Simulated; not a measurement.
```xyz
5
charge 0, multiplicity 1
N    -0.5031   -0.5759   -0.6029
Al    0.4888    0.7029    0.1186
Te    0.6604   -1.5860    0.9630
H    -1.4895   -0.7674   -0.4894
H     0.4888    2.8823   -0.5271
```

Geometry: moved along internal coordinates away from the minimum.

What structure does this define?

Formula AlH2NTe. Judged by distances it falls into 2 fragments: AlHNTe, H. Coordination, clear cases only: 1 N trigonal pyramidal.

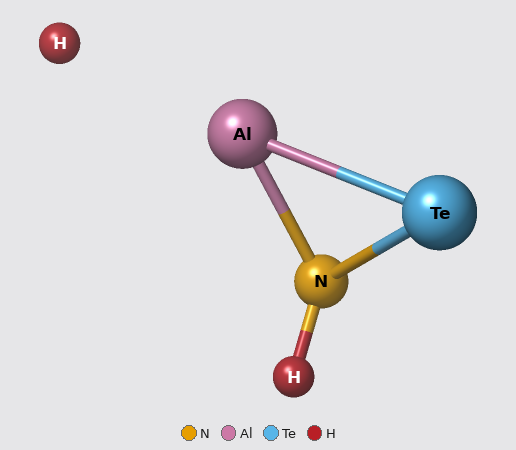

Source: calculation with the program.

Cost: the run behind this (5 atoms in its input) took 15 s (wall time) on 2 threads (processor not recorded). The program was a development build.
